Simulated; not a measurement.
**C3H4 (allene) at B3LYP/6-31G(d) (spherical functions)**

Aim: the electronic atomisation energy of C3H4 (allene) at B3LYP/6-31G* (spherical functions), from 3 runs. 

Program for the calculation: unnamed code.

19 further runs of the same task are left out: 19 set aside as unsound or not needed.

## (1) The system as given

The species is C3H4 (7 atoms), meant as a singlet with charge 0. SMILES: `C=C=C`. The shape is that of a PBE0-D4/def2-TZVP optimisation.

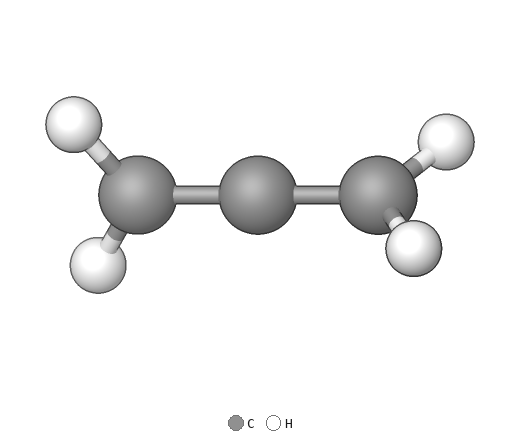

The structure, seen from a chosen angle (carbon grey, hydrogen white).

## (2) A single-point energy at B3LYP/6-31G(d) (spherical functions)

molecule.yaml

```yaml
basis:
  gaussian:
    orbitals: 6-31G_st_-spherical.json
crystal:
  periodic: [false, false, false]
  atoms:
    - {symbol: C, position_ang: [-1.043070, 0.330920, -0.700490]}
    - {symbol: C, position_ang: [-0.000000, -0.000000, 0.000000]}
    - {symbol: C, position_ang: [1.043060, -0.330920, 0.700500]}
    - {symbol: H, position_ang: [-1.944480, -0.272700, -0.684250]}
    - {symbol: H, position_ang: [-1.042610, 1.220370, -1.321810]}
    - {symbol: H, position_ang: [1.814830, -0.972860, 0.288850]}
    - {symbol: H, position_ang: [1.172270, 0.025170, 1.717200]}
hamiltonian:
  xc: {name: B3LYP}
output:
  orbitals: {seedname: orbitals}
accuracy: high
```

The basis set 6-31G* is read from a file made from the Basis Set Exchange's data (not shown).

Command:

```bash
$ dft run molecule.yaml --threads 1 --pin off --max-ram 3480MiB --events-out events.jsonl --progress --plain --runs-dir runs
```

The log of the run:

```text
Warning: RAYON_NUM_THREADS=1 ignored (pool sized by the plan → 1); use --threads N
Functional definition: B3LYP
  name "B3LYP"
  parameter a0 = 0.2
  parameter ax = 0.72
  parameter ac = 0.81
  exchange = (1 - a0 - ax)*slater_x + ax*b88_x + a0*exact_x
  correlation = (1 - ac)*vwn_rpa_c + ac*lyp_c
1150 factors; integrals over basis functions are off by at most 2.7e-9 eV
mean field evaluation 1: about -3170.1261 eV, gradient 4.0e1 eV
mean field evaluation 2: about -3170.6172 eV, gradient 3.7e1 eV
mean field evaluation 4: about -3174.3443 eV, gradient 1.3e-1 eV
mean field evaluation 8: about -3174.3400 eV, gradient 9.9e-4 eV
mean field evaluation 16: about -3174.3400 eV, gradient 4.6e-8 eV
mean field -3174.34000354 eV, -116.6548434851 hartree, gradient 4.6e-8 eV, S^2 0.000000; 0 other end points of the search recorded, 0 dependent functions left out
reference -3174.34003285 eV, -116.6548445621 hartree; 11, 11 occupied and 39, 39 virtual orbitals, 1150 factors
Total energy: -3174.34003285 eV, -116.6548445621 hartree
```

Wall time 0.89 s (1 thread of AMD EPYC 9B45 (Zen 5), shared host); peak memory 0.15 GiB.

## (3) The C atom at the same level

in.yaml

```yaml
crystal:
  periodic: [false, false, false]
  atoms:
    - {symbol: C, position_ang: [0.000000, 0.000000, 0.000000]}
basis:
  gaussian:
    orbitals: 6-31G_st_-spherical.json
hamiltonian:
  xc: {name: B3LYP}
magnetization:
  spin_polarized: true
  initial_magnetization: 2
accuracy: high
```

The basis set 6-31G* is read from a file made from the Basis Set Exchange's data (not shown).

Run the same way, it converges to -37.84469 Eh (log not shown).

## (4) The H atom at the same level

molecule.yaml

```yaml
basis:
  gaussian: {orbitals: "6-31G*"}
crystal:
  periodic: [false, false, false]
  atoms:
    - {symbol: H, position_ang: [0.000000, 0.000000, 0.000000]}
magnetization: {spin_polarized: true, initial_magnetization: 1}
hamiltonian: {xc: {name: B3LYP}}
accuracy: high
```

Run the same way, it converges to -0.50027 Eh (log not shown).

## (5) Results

Level: B3LYP/6-31G* (spherical functions).

| quantity | value |
| --- | --- |
| molecule: total energy | -116.65484 Eh |
| molecule: HOMO energy | -7.17 eV |
| molecule: LUMO energy | 0.63 eV |
| molecule: HOMO–LUMO gap | 7.80 eV |
| C atom: total energy | -37.84469 Eh |
| C atom: ⟨S²⟩ | 2.002 |
| H atom: total energy | -0.50027 Eh |
| H atom: ⟨S²⟩ | 0.750 |
| electronic atomisation energy | 30.468 eV |

**Reading.** Taking the molecule apart into free atoms costs 30.47 eV (703 kcal/mol), before zero-point energy and without spin-orbit coupling.
